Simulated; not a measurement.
Single-point calculation, with input and output: TiTe2

System: TiTe2 (P-3m1, 3 atoms in the cell).
Method: DFT, PBE, all-electron LAPW, no spin polarisation.

Figures and captions count atoms from 1; the log counts them from 0 in places.

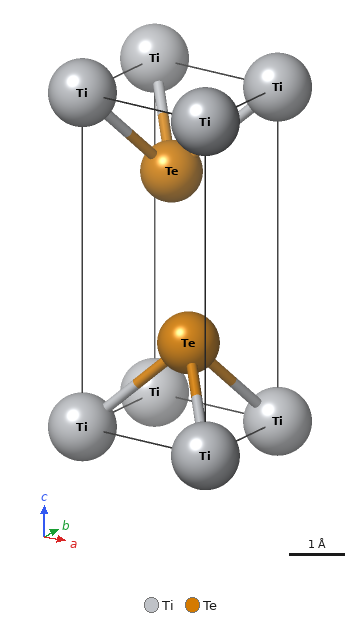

Figure 1. The structure as given in the input (ball-and-stick view of the cell of the calculation, seen slightly off an axis). An atom can appear more than once, as a periodic image.

### Key numbers

- outcome: converged
- space group (tolerance 0.01 Å): P-3m1 (164)
- electrons in bands (core shells apart): 60
- free energy: −393004.0077 eV
- Fermi energy: 14.001 eV
- pressure: 6.20 GPa
- largest force (length of the vector): 0.117 eV/Å
- hardware: 1 thread of Arm Neoverse V1, 24 GiB of memory available, shared host
- wall time: 74 s
- peak memory: 0.62 GiB

### Notes

Settings chosen away from the usual ones: hamiltonian.xc = "pbe", scf.mixing.algorithm = "broyden", scf.mixing.beta = 0.3. The cell is under a pressure of 6.2 GPa at this level, so it is not at its equilibrium volume.

### Input
```yaml
crystal:
  lattice:
    - [3.6440756082, 0.0, 0.0]
    - [-1.8220378041, 3.1558620501, 0.0]
    - [0.0, 0.0, 6.2826291876]
  atoms:
    - { symbol: Ti, position: [0.0, 0.0, 0.0] }
    - { symbol: Te, position: [0.6666666667, 0.3333333333, 0.2748652254] }
    - { symbol: Te, position: [0.3333333333, 0.6666666667, 0.7251347746] }
kpoints:
  mp_grid: { grid: [11, 11, 6] }
  band_path:
    path:
      - [0.0, 0.0, 0.0]
      - [0.5, 0.0, 0.0]
      - [0.3333333333, 0.3333333333, 0.0]
      - [0.0, 0.0, 0.0]
      - [0.0, 0.0, 0.5]
      - [0.5, 0.0, 0.5]
      - [0.3333333333, 0.3333333333, 0.5]
      - [0.0, 0.0, 0.5]
      - [0.5, 0.0, 0.5]
    npoints: 6
scf:
  occupations: { method: fermi_dirac, width: 0.05 }
  mixing: { algorithm: broyden, beta: 0.3 }
hamiltonian:
  xc: pbe
  pseudopotentials: { kind: all_electron, lapw: { basis_error: 0.001 } }
output:
  forces: true
  stress: true
  eigenvalues: true
  populations: true
```

Command:
```bash
dft run input.yaml --threads 1 --pin off --max-ram 3072MiB --backend cpu --events-out ev --progress --plain --runs-dir out
```

### The program's output
```
Ti: projections on atomic orbitals take those of the free atom 1s2 2s2 2p6 3s2 3p6 3d2 4s2, of charge +0.00 (hamiltonian.pseudopotentials.projection_atoms)
Te: projections on atomic orbitals take those of the free atom 1s2 2s2 2p6 3s2 3p6 3d10 4s2 4p6 4d10 5s2 5p4, of charge +0.00 (hamiltonian.pseudopotentials.projection_atoms)
LAPW: plane waves up to 8.120 Å⁻¹, error target 1.0e-3 eV per atom; small_component_spin mean_spin; Ti in spheres of 1.327 Å, 12 of its electrons in bands, Dirac shells []; Te in spheres of 1.395 Å, 24 of its electrons in bands, Dirac shells [] (how accurate: hamiltonian.pseudopotentials.lapw.basis_error, Limitations)
Engine: dft, aarch64-unknown-linux-gnu
Pseudopotentials: kind: all_electron
Pseudopotential: Ti, LAPW, valence charge 12, lapw/all_electron/scalar/gaussian/Ti, Koelling and Harmon's equation, gaussian nucleus
Pseudopotential: Te, LAPW, valence charge 24, lapw/all_electron/scalar/gaussian/Te, Koelling and Harmon's equation, gaussian nucleus
Functional definition: PBE
  parameter kappa = 0.804
  parameter beta = 0.06672455060314922
  exchange = pbe_x(kappa = kappa, mu = beta*pi^2/3)
  correlation = pbe_c(beta = beta)
Crystal: 3 atoms, lattice volume = 72.251 Å³
Basis set: ecut = 251.1860034806246 eV, 665 PW (Γ), exchange–correlation at level 2
Bands: 36, of which v1, the nominal top of the filled ones, is band 30 counted from 1 (29 counted from 0)
Symmetry: 12 space group operations
Space group: P-3m1 (ITA 164), of the structure as read, at distance tolerance 4.2e-5 Å
k-points: 84 of 726
Non-local potential: Ti, projectors of the file, none
Non-local potential: Te, projectors of the file, none
Initial density: superposition of atomic densities (chi_scale 0.1, normalization cell, long waves kept (reshape's long-wave potential 0.06 eV rms))
Initial wavefunctions: plane waves of lowest kinetic energy (no species holds an atomic orbital)
Functional: x = pbe(κ = 0.804, μ = 0.2195149727645171), c = pbe(β = 0.06672455060314922)
iter 1 solved again at ethr=4.16e-3 eV; its pass at ethr=1.00e-1 eV (dr2=2.50e0 eV) is discarded
SCF iter   1: F=—  HF=-393004.415043 eV  |F-HF|=—  |Δ(HF+E_count)|=         —  Δρ=2.57e-2  dr2=2.50e0  ethr=4.16e-3  ⟨swp⟩=2.0  Hψ=20624  notcnv=0
preconditioner: auto → Kerker (q_TF=auto, 2.645 Å⁻¹)  [metal: Δε(μ)=0.035 eV  Ē_g=7.222 eV  σ=0.050 eV  W_gap=0.17  n_scr=22 (ndim 8)  ℏωp=17.5 eV  f_vac=0.005  D(μ)=1.40/eV (n_scr^D=2)]
SCF iter   2: F=—  HF=-393004.249536 eV  |F-HF|=—  |Δ(HF+E_count)|=   1.66e-1  Δρ=1.83e-2  dr2=1.05e0  ethr=4.16e-3  ⟨swp⟩=2.0  Hψ=9322  notcnv=0  κ⁻¹=1.0e0(r=1)
SCF iter   3: F=—  HF=-393004.158564 eV  |F-HF|=—  |Δ(HF+E_count)|=   9.10e-2  Δρ=1.50e-2  dr2=9.81e-1  ethr=1.75e-3  ⟨swp⟩=2.0  Hψ=9093  notcnv=0  κ⁻¹=1.7e-1(r=2)
iter 4 solved again at ethr=1.23e-4 eV; its pass at ethr=1.64e-3 eV (dr2=7.36e-2 eV) is discarded
SCF iter   4: F=—  HF=-393004.029730 eV  |F-HF|=—  |Δ(HF+E_count)|=   1.29e-1  Δρ=5.27e-3  dr2=7.38e-2  ethr=1.23e-4  ⟨swp⟩=2.0  Hψ=15567  notcnv=0  κ⁻¹=5.6e-3(r=3)
SCF iter   5: F=—  HF=-393004.006445 eV  |F-HF|=—  |Δ(HF+E_count)|=         —  Δρ=3.30e-3  dr2=1.04e-2  ethr=1.23e-4  ⟨swp⟩=2.0  Hψ=9142  notcnv=0  κ⁻¹=5.6e-3(r=3)
the basis was enlarged: its passes take 224.6 KiB over the memory plan, 1 of 1 planned eigensolver slots
SCF iter   6: F=—  HF=-393004.006047 eV  |F-HF|=—  |Δ(HF+E_count)|=   3.98e-4  Δρ=2.68e-3  dr2=6.79e-3  ethr=1.73e-5  ⟨swp⟩=2.0  Hψ=8862  notcnv=0  κ⁻¹=9.3e-4(r=4)
SCF iter   7: F=—  HF=-393004.006774 eV  |F-HF|=—  |Δ(HF+E_count)|=   7.27e-4  Δρ=1.24e-3  dr2=1.62e-3  ethr=1.13e-5  ⟨swp⟩=2.0  Hψ=8862  notcnv=0  κ⁻¹=1.8e-5(r=5)
SCF iter   8: F=—  HF=-393004.007637 eV  |F-HF|=—  |Δ(HF+E_count)|=   8.63e-4  Δρ=3.43e-4  dr2=1.34e-4  ethr=2.70e-6  ⟨swp⟩=3.0  Hψ=9040  notcnv=0  κ⁻¹=6.6e-7(r=6)
SCF iter   9: F=—  HF=-393004.007696 eV  |F-HF|=—  |Δ(HF+E_count)|=   5.90e-5  Δρ=1.95e-4  dr2=5.16e-5  ethr=2.23e-7  ⟨swp⟩=3.0  Hψ=8978  notcnv=0  κ⁻¹=2.3e-7(r=7)
SCF iter  10: F=—  HF=-393004.007709 eV  |F-HF|=—  |Δ(HF+E_count)|=   1.30e-5  Δρ=1.04e-4  dr2=8.47e-6  ethr=8.61e-8  ⟨swp⟩=3.0  Hψ=9061  notcnv=0  κ⁻¹=5.3e-8(r=8)
SCF iter  11: F=—  HF=-393004.007714 eV  |F-HF|=—  |Δ(HF+E_count)|=   4.49e-6  Δρ=5.42e-5  dr2=2.98e-6  ethr=1.41e-8  ⟨swp⟩=3.0  Hψ=8960  notcnv=0  κ⁻¹=3.9e-7(r=8)
SCF iter  12: F=—  HF=-393004.007716 eV  |F-HF|=—  |Δ(HF+E_count)|=   2.16e-6  Δρ=1.86e-5  dr2=3.83e-7  ethr=4.97e-9  ⟨swp⟩=3.0  Hψ=9437  notcnv=0  κ⁻¹=6.5e-8(r=8)
SCF iter  13: F=—  HF=-393004.007716 eV  |F-HF|=—  |Δ(HF+E_count)|=   3.19e-8  Δρ=1.51e-5  dr2=1.70e-7  ethr=6.38e-10  ⟨swp⟩=3.0  Hψ=8976  notcnv=0  κ⁻¹=2.8e-6(r=8)
SCF iter  14: F=-393004.007716 eV  HF=-393004.007716 eV  |F-HF|=2.39e-9  |Δ(HF+E_count)|=   4.80e-8  Δρ=7.26e-6  dr2=3.69e-8  ethr=2.84e-10  ⟨swp⟩=2.0  Hψ=8862  notcnv=0
SCF 1 converged in 14 iterations: F = -393004.007716 eV  dr2 = 3.69e-8
```

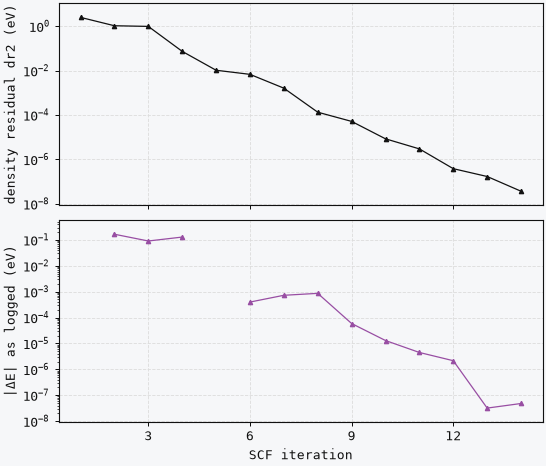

Figure 2. Convergence of the self-consistent field: density residual dr2 and size of the energy change against the SCF iteration. The residual falls at every step.

```
NSCF: frozen V_eff on 49 k-points
SCF converged after 14 iterations
Stability not checked: this state was not tested for a lower state beside it, because the mixer in use, unlike msr1, does not test its closes by its own steps (another_mixer; see scf.mixing.algorithm and scf.lower_state_search)
Free energy (F): -393004.007716 eV
Harris-Foulkes:  -393004.007716 eV  (|F-HF|=2.39e-9)
Internal energy: -393003.998315 eV  (E = F + TS)
E sigma→0 (E₀):  -393004.003015 eV
Entropy (-TS):   -0.009401 eV (-3.134 meV/atom)
Fermi energy:    14.001259 eV
--- Per-component energies (eV) ---
  E_band       = -2235.510304
  E_kinetic    = 413977.163368
  E_xc         = -10733.438854
  E_electrostatic = -796247.722830  (all electrons and nuclei)
  E_smearing   = -0.009401  (= −TS)
  E_closure    = 0.000000  (closes the sum)
  E_atoms      = -392989.092626  (free atoms, spherical and without spin; not in F)
  Σ components = -393004.007716   (vs F -393004.007716, Δ=0.00e0)
  Basis errors (estimates in eV, not in F): energy 3.9e-4 per atom: plane waves 3.4e-4 (1.8e-4 summed), levels above the bands 6.9e-44, relativity 7.1e-8, radial functions 4.7e-5, core shells 3.1e-7; eigenvalues (radial functions only) 1.0e-6; not estimated: angular momenta, meshes, grids; target (lapw.basis_error) 1.0e-3; muffin-tin radii Ti 1.327 Å, Te 1.395 Å
--- Forces (eV/Å), atoms counted from 1 ---
  atom   1  Ti     0.00000000     0.00000000     0.00000000
  atom   2  Te     0.00000000     0.00000000     0.11680253
  atom   3  Te    -0.00000000    -0.00000000    -0.11680253
  max |Σ_I F_I| component: 0.00e0 eV/Å
--- Stress (GPa, compression-positive) ---
        6.172399      -0.000000       0.000000
       -0.000000       6.172399       0.000000
        0.000000       0.000000       6.247680
  P = ⅓ Tr σ = 6.1975 GPa (61.975 kbar)
--- Band table (eV; the first three rows and the last of 84) ---
  k-point 0: bands = ["-145.2898", "-145.2898", "-95.3373", "-95.3373", "-95.3373", "-95.3373", "-95.3208", "-95.3207", "-43.2531", "-22.6961", "-22.6961", "-22.6952", "-22.6952", "-22.6741", "-22.6741", "-22.6719", "-22.6719", "-22.6688", "-22.6662", "-19.5183", "-19.5183", "-19.5068", "0.9339", "2.8197", "8.1008", "12.3954", "12.3954", "14.1988", "14.4817", "14.4817", "14.8516", "15.4200", "15.4200", "17.1813", "17.1813", "19.3577"]
  k-point 1: bands = ["-145.2898", "-145.2898", "-95.3373", "-95.3373", "-95.3373", "-95.3373", "-95.3208", "-95.3207", "-43.2531", "-22.6989", "-22.6989", "-22.6926", "-22.6926", "-22.6739", "-22.6739", "-22.6718", "-22.6718", "-22.6686", "-22.6664", "-19.5183", "-19.5183", "-19.5068", "1.0219", "2.6259", "8.4653", "12.4215", "12.4215", "13.4747", "14.4772", "14.4772", "15.0392", "15.2726", "15.2726", "17.3640", "17.3640", "19.4599"]
  k-point 2: bands = ["-145.2898", "-145.2898", "-95.3373", "-95.3373", "-95.3373", "-95.3373", "-95.3208", "-95.3207", "-43.2531", "-22.7013", "-22.7013", "-22.6907", "-22.6907", "-22.6733", "-22.6733", "-22.6719", "-22.6719", "-22.6682", "-22.6669", "-19.5183", "-19.5183", "-19.5068", "1.2770", "2.1825", "9.4135", "12.1396", "12.4772", "12.4772", "14.4688", "14.4688", "15.0225", "15.0225", "15.1544", "17.6931", "17.6931", "19.7444"]
  k-point 83: bands = ["-145.2898", "-145.2898", "-95.3374", "-95.3374", "-95.3374", "-95.3374", "-95.3208", "-95.3207", "-43.2480", "-22.7037", "-22.6928", "-22.6925", "-22.6841", "-22.6757", "-22.6742", "-22.6727", "-22.6694", "-22.6580", "-22.6578", "-19.5721", "-19.5577", "-19.4758", "3.3830", "3.5241", "9.2702", "9.3405", "10.3710", "10.3798", "12.0834", "12.3386", "14.8051", "15.1233", "15.3432", "17.0383", "17.6290", "19.4341"]
--- Löwdin populations: 3 sites ---
  site symbol       q [e]
     0     Ti     21.5406
     1     Te     52.1304
     2     Te     52.1304
  spilling = 0.001576 (of n_electrons = 126.000000)
```

### File populations.tsv
```
# site	symbol	l	j	q
# orbitals = lowdin
# n_electrons = 126.000000
# spilling = 0.001576
# projection_atom_Ti: 1s2 2s2 2p6 3s2 3p6 3d2 4s2
# projection_atom_Te: 1s2 2s2 2p6 3s2 3p6 3d10 4s2 4p6 4d10 5s2 5p4
0	Ti	0_1S	-	1.999987
0	Ti	0_2S	-	1.999231
0	Ti	0_3S	-	1.977265
0	Ti	0_4S	-	0.554542
0	Ti	1_2P	-	5.999993
0	Ti	1_3P	-	5.996404
0	Ti	2_3D	-	3.013146
1	Te	0_1S	-	1.999999
1	Te	0_2S	-	1.999967
1	Te	0_3S	-	1.999515
1	Te	0_4S	-	1.993918
1	Te	0_5S	-	1.837654
1	Te	1_2P	-	6.000000
1	Te	1_3P	-	5.999975
1	Te	1_4P	-	5.997641
1	Te	1_5P	-	4.303608
1	Te	2_3D	-	9.999999
1	Te	2_4D	-	9.998144
2	Te	0_1S	-	1.999999
2	Te	0_2S	-	1.999967
2	Te	0_3S	-	1.999515
2	Te	0_4S	-	1.993918
2	Te	0_5S	-	1.837654
2	Te	1_2P	-	6.000000
2	Te	1_3P	-	5.999975
2	Te	1_4P	-	5.997641
2	Te	1_5P	-	4.303608
2	Te	2_3D	-	9.999999
2	Te	2_4D	-	9.998144
```

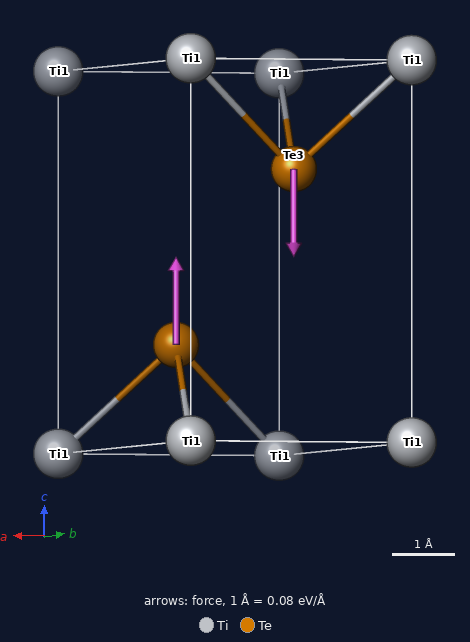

Figure 3. Forces on the atoms as pink arrows (ball-and-stick view of the cell of the calculation, seen at an oblique angle; atoms are numbered from 1 in the order of the input). The largest act on Te2, Te3 (0.12 eV/Å). The geometry is not a stationary point of this energy.
